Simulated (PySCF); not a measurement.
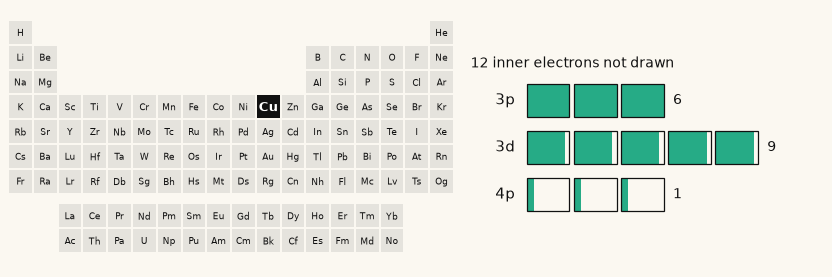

Left, the place of copper in the periodic table; right, the outer shells of the nominal configuration: a box for each of the 2l + 1 orbitals, shaded by the share of the shell that is filled, with the electron count at the right.

# Run report: Cu⁺, atomic calculation

- system: Cu⁺, configuration 1s2 2s2 2p6 3s2 3p6 3d9 4p1, multiplicity 3.
- method: unrestricted HSE06, dyall-av2z, non-relativistic, point nucleus (PySCF)

## Input
```python
from pyscf import gto, scf, dft, mp, cc
import basis_set_exchange as bse
mol = gto.M(atom="Cu 0 0 0", charge=1, spin=2, symmetry="D2h",
            basis=gto.basis.parse(bse.get_basis("dyall-av2z", elements=["Cu"], fmt="nwchem")))
mf = dft.UKS(mol, xc="HSE06")
mf.irrep_nelec = {'Ag': (5, 4), 'B1g': (1, 1), 'B2g': (1, 1), 'B3g': (1, 1), 'B1u': (3, 2), 'B2u': (2, 2), 'B3u': (2, 2)}
mf.kernel()
```

The script is an equivalent of what the driver set up; the driver started from orbitals of its own, so the log can be shorter than this script's would be, and it computed the properties (radii, ⟨L²⟩, response) afterwards. It held the occupations shell by shell, which the script's counts by irreducible representation don't always enforce.

## Log (extracts)
```
damping factor = 0
level_shift factor = 0
DIIS = <class 'pyscf.scf.diis.CDIIS'>
diis_start_cycle = 1
diis_space = 10
diis_damp = 0
SCF conv_tol = 1e-09
SCF conv_tol_grad = None
number electrons alpha = 15  beta = 13
XC functionals = HSE06
    J. Heyd, G. E. Scuseria, and M. Ernzerhof.,  J. Chem. Phys. 118, 8207 (2003)
    J. Heyd, G. E. Scuseria, and M. Ernzerhof.,  J. Chem. Phys. 124, 219906 (2006)
    A. V. Krukau, O. A. Vydrov, A. F. Izmaylov, and G. E. Scuseria.,  J. Chem. Phys. 125, 224106 (2006)
cycle= 1 E= -1639.67954252838  delta_E= -0.0137  |g|= 0.137  |ddm|= 0.14
cycle= 2 E= -1639.67470284178  delta_E= 0.00484  |g|= 0.257  |ddm|= 0.0837
cycle= 3 E= -1639.68233331941  delta_E= -0.00763  |g|= 0.0168  |ddm|= 0.0397
cycle= 4 E= -1639.68237789919  delta_E= -4.46e-05  |g|= 0.000687  |ddm|= 0.00367
cycle= 5 E= -1639.68237798167  delta_E= -8.25e-08  |g|= 0.000145  |ddm|= 0.0004
cycle= 6 E= -1639.68237798609  delta_E= -4.42e-09  |g|= 1.94e-05  |ddm|= 8.68e-05
cycle= 7 E= -1639.68237798615  delta_E= -6.25e-11  |g|= 2.98e-07  |ddm|= 7.59e-06
converged SCF energy = -1639.68237798615  <S^2> = 2.0003438  2S+1 = 3.0002292
```

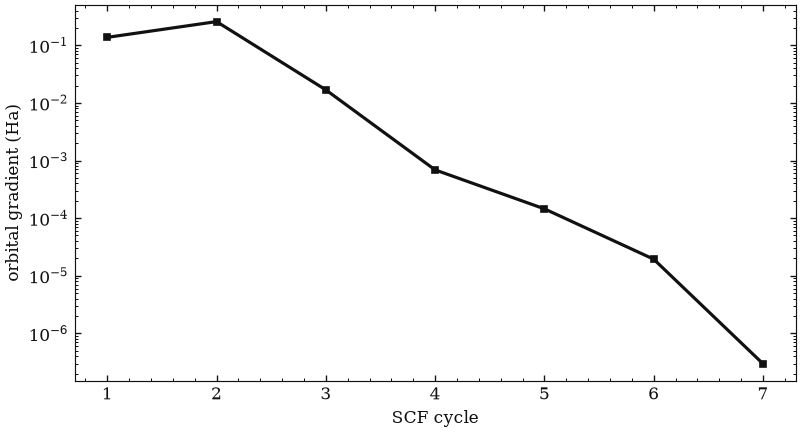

Convergence: orbital gradient against the SCF cycle. The residual falls almost steadily, with no more than small rises or pauses. It goes from 0.14 to 3.0×10⁻⁷ in 7 steps.

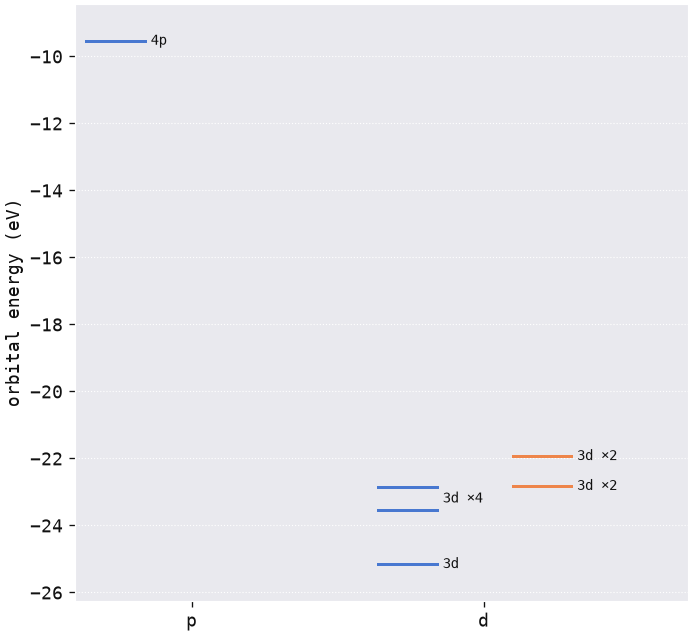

Orbital energies of the mean field, from the top down to −25.2 eV, by angular momentum, α spin at the left of each column and β at the right; ×n counts the orbitals under one label. Empty levels that the record names by l alone aren't drawn. The highest filled orbital is 4p α at −9.54 eV, the lowest empty one d β at −16.2 eV.

## Results in brief

- outcome: converged
- total energy: −1639.6824 hartree
- kinetic energy: 1638.5083 hartree
- ⟨S²⟩: 2.000
- ⟨L²⟩: 8.01
- SCF iterations: 7
- hardware: 1 CPU thread, shared host
- CPU time: 3.9 s (integrals apart)

## Remarks

The driver held the occupations shell by shell, and empty s levels lie below the filled 4p. This is not the ground configuration of the species. ⟨L²⟩ departs from that of the intended term, so the determinant mixes terms.
